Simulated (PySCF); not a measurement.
C3H10BN

Input

```
{"job": {"kind": "nmr", "xc": "PBE0", "basis": "pcSseg-1"}, "charge": 0, "multiplicity": 1}
B     -2.236389    -0.088468    -0.124329
N     -0.648011     0.335079    -0.093423
C      0.262461    -0.742669    -0.456281
C      1.713795    -0.370415    -0.454345
C      2.217764     0.810469    -0.146254
H     -2.828256     0.897602     0.191726
H     -2.357841    -0.973634     0.664308
H     -2.467658    -0.426676    -1.243485
H     -0.450576     0.662179     0.847427
H     -0.543879     1.114927    -0.735426
H     -0.023685    -1.102198    -1.449920
H      0.094341    -1.573274     0.236992
H      2.371362    -1.180407    -0.738858
H      1.614212     1.654479     0.146408
H      3.277947     0.990996    -0.172109
```

Launched as:

```sh
OMP_NUM_THREADS=1 python probes_run.py task.json out
```

Geometry: GFN2-xTB.

Theory: PBE0/pcSseg-1, SCF density, gas phase, non-relativistic (PySCF 2.14.0).

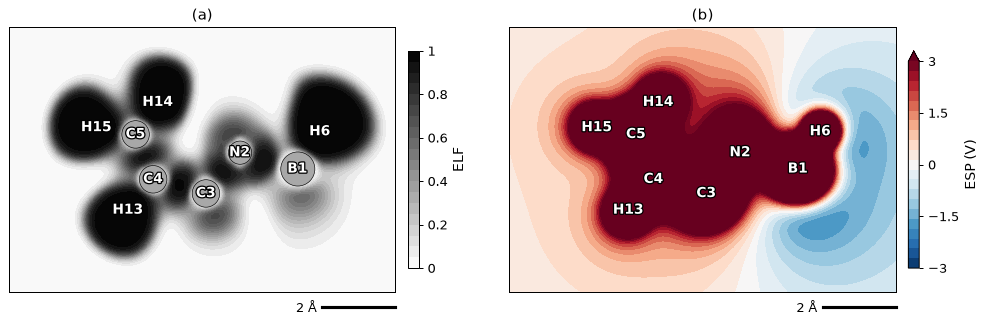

Figure 1. (a) ELF; (b) molecular electrostatic potential on the plane of atoms C5, C4 and H13. Grey discs cover the atomic cores in the ELF map.

Q: What do the fields say about this system?

A:
- The section cuts through B, N, C and H sites.
- C–C (1.32 Å): the ELF peaks at about 0.90 between the atoms: a short, multiple covalent bond.
- C–N (1.46 Å): the ELF peaks at about 0.95 between the atoms (localised, covalent bonding).
- B–N (1.64 Å): the ELF peaks at about 0.95 between the atoms: a polar covalent bond.
- C–C (1.50 Å): the ELF peaks at about 0.95 between the atoms, as expected for a covalent bond.
- C–H (1.08 Å): the ELF climbs to about 1 towards the hydrogen, as it does in any bond to H (an ordinary covalent bond to hydrogen).
- In this plane, outside the dense part of the molecule, the potential is most negative (−1.8 V) near H7, which lies off the plane.

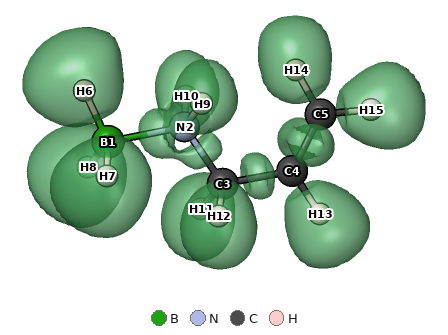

Figure 2. Isosurface of the electron localisation function at 0.75 (green), seen at a tilt. Only the valence region is drawn (cores and ρ < 0.01 e/Å³ removed).

Q: What do the ELF domains correspond to?

A: At this value the surface marks out two regions between bonded C–C atoms (shared pairs), eight regions around hydrogen nuclei and one joined region spread over several atoms (H, N), in which their bonds and any lone pairs are merged.

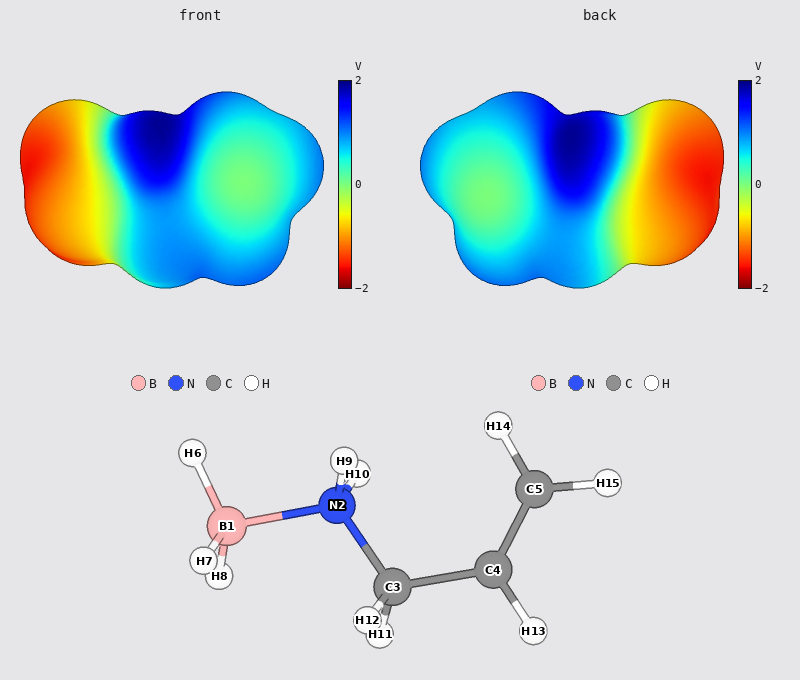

Figure 3. The molecular electrostatic potential painted on the density surface at 0.001 e/bohr³, seen from the front and from behind; red is negative and blue positive. The bare structure is drawn below in the same view.

Q: Which sites attract a positive test charge, and which a negative one?

A: A positive charge is drawn to the negative regions and a negative charge to the positive ones. The most negative region (about −1.6 V) lies over H6, the most positive (about +1.9 V) over H9 and H10.

Q: What dipole moment does the calculation give?

A: Its dipole moment is 5.45 D.

The PBE0/pcSseg-1 NMR shielding run behind this (15 atoms in its input) needed 52 s on one thread of Intel Xeon at 2.5 GHz, with a peak memory of 0.63 GiB. The host was shared with other jobs, which can slow a run.
